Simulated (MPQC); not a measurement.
# N2H4 (SMILES NN): SVWN2/STO-3G

What is the energy difference between two shapes of N2H4 at SVWN2/STO-3G? 

The results are computed with MPQC 2.3.1.

1 further run of the same task is left out (set aside as unsound or not needed).

**1. The structure to begin with**

N2H4: 6 atoms, total charge 0, spin state singlet. SMILES: `NN`. Geometry: relaxed at PBE0-D4/def2-TZVP. This is one conformer, not always the lowest.

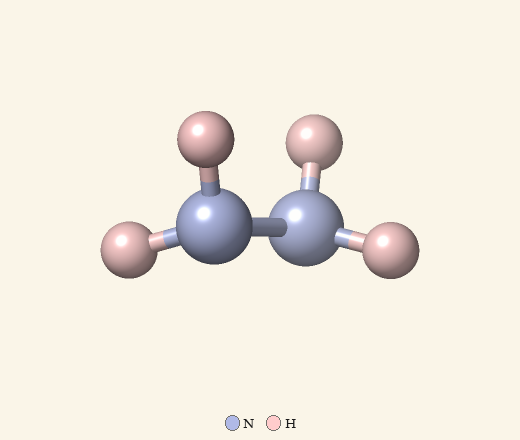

The structure, seen from a chosen angle (nitrogen light blue, hydrogen pink).

**2. Energy and gradient at SVWN2/STO-3G**

File run.in:

```
% job: H4N2
method: KS (xc = SVWN2 grid = medium)
gradient: yes
checkpoint: no
optimize: no
basis: STO-3G
molecule:
  N     -0.135100    -0.701700     0.195900
  N      0.447300     0.583800     0.089900
  H     -1.076200    -0.737600    -0.180500
  H      0.438700    -1.352200    -0.322700
  H      0.103900     1.104700    -0.709700
  H      0.221500     1.102900     0.927100
symmetry: auto
memory: 1000000000
```

Run with:

```
$ mpqc run.in > run.out
```

The log of the run:

```text
MPQC: Massively Parallel Quantum Chemistry
[...]
      CLSCF::init: total charge = 0
[...]
      nbasis = 14
[...]
      iter     1 energy = -109.3204621989 delta = 4.77922e-01
[...]
  Integrated electron density error = -0.000151277727
  iter     1 energy = -109.4208839297 delta = 4.90362e-01
  Integrated electron density error = -0.000046505831
  iter     2 energy = -109.4243584185 delta = 1.72370e-02
[...]
  Integrated electron density error = -0.000008007680
  iter     6 energy = -109.4250617645 delta = 8.99200e-06
  Integrated electron density error = -0.000008007677
  iter     7 energy = -109.4250617653 delta = 1.04660e-06
  Integrated electron density error = -0.000008007677
  iter     8 energy = -109.4250617653 delta = 4.39084e-08
[...]
  LUMO is     5   B =   0.306682
  total scf energy = -109.4250617653
[...]
  Integrated electron density error = -0.000008007840
  Total Gradient:
[...]
Value of the MolecularEnergy: -109.4250617653
  Gradient of the MolecularEnergy:
      1   -0.0063031327
      2   -0.0053301332
      3   -0.0454891987
      4   -0.0400806607
      5    0.0228619132
      6    0.0030347611
      7    0.0411843523
      8    0.0024169225
      9    0.0187612213
     10   -0.0229948446
     11    0.0280641706
     12    0.0241207294
[...]
        symmetry = c2
[...]
```

It took 0.79 s on 1 thread of Arm Neoverse V1, shared host.

**3. The distorted shape, same level**

File mol.in:

```
% H4N2 KS
memory: 1000000000
checkpoint: no
method: KS (xc = SVWN2 grid = medium)
gradient: yes
charge: 0
basis: STO-3G
symmetry: auto
optimize: no
molecule:
  N     -0.106206    -0.602898     0.155808
  N      0.442644     0.676548     0.036110
  H     -0.960116    -0.570916    -0.178363
  H      0.563615    -1.349746    -0.190364
  H      0.069637     1.175015    -0.562433
  H      0.219653     0.922144     0.934370
```

Run with:

```
$ mpqc mol.in > mol.out
```

The log of the run:

```text
MPQC: Massively Parallel Quantum Chemistry
[...]
      CLSCF::init: total charge = 0
[...]
      nbasis = 14
[...]
      iter     1 energy = -109.3161408783 delta = 4.75981e-01
[...]
  Integrated electron density error = 0.000321958742
  iter     1 energy = -109.3343625491 delta = 4.87657e-01
  Integrated electron density error = 0.000036224107
  iter     2 energy = -109.3374284558 delta = 1.62607e-02
[...]
  Integrated electron density error = 0.000008697474
  iter     7 energy = -109.3378650474 delta = 4.05753e-06
  Integrated electron density error = 0.000008697477
  iter     8 energy = -109.3378650474 delta = 6.07281e-07
  Integrated electron density error = 0.000008697476
  iter     9 energy = -109.3378650474 delta = 3.01437e-08
[...]
  LUMO is    10   A =   0.320376
  total scf energy = -109.3378650474
[...]
  Integrated electron density error = 0.000008697262
  Total Gradient:
[...]
Value of the MolecularEnergy: -109.3378650474
  Gradient of the MolecularEnergy:
      1   -0.1538627690
      2    0.0559892585
      3   -0.0523159948
      4   -0.1701137438
      5    0.1699179613
      6   -0.1455149305
      7    0.1632537111
      8    0.0208296888
      9    0.0728793384
     10    0.0208395083
     11   -0.0060103553
     12    0.0067265382
[...]
        symmetry = c1
[...]
```

It took 0.85 s on 1 thread of Arm Neoverse V1, shared host.

**4. Outcome**

At SVWN2/STO-3G:

| quantity | value |
| --- | --- |
| first shape: total energy | -109.42506 Eh |
| first shape: HOMO energy | -1.90 eV |
| first shape: LUMO energy | 8.35 eV |
| first shape: HOMO–LUMO gap | 10.24 eV |
| first shape: largest force on an atom | 2.378 eV/Å |
| distorted shape: total energy | -109.33787 Eh |
| distorted shape: HOMO energy | -1.42 eV |
| distorted shape: LUMO energy | 8.72 eV |
| distorted shape: HOMO–LUMO gap | 10.14 eV |
| distorted shape: largest force on an atom | 15.567 eV/Å |
| energy change with the atoms displaced | 2.373 eV |

With the atoms displaced the energy rises by 2.37 eV (229 kJ/mol). The first shape isn't relaxed at this level, so the change isn't measured from a minimum. The minimal basis adds a large error of its own. The largest force (first shape) is 2.38 eV/Å: the shape isn't a stationary point for this species at this level.
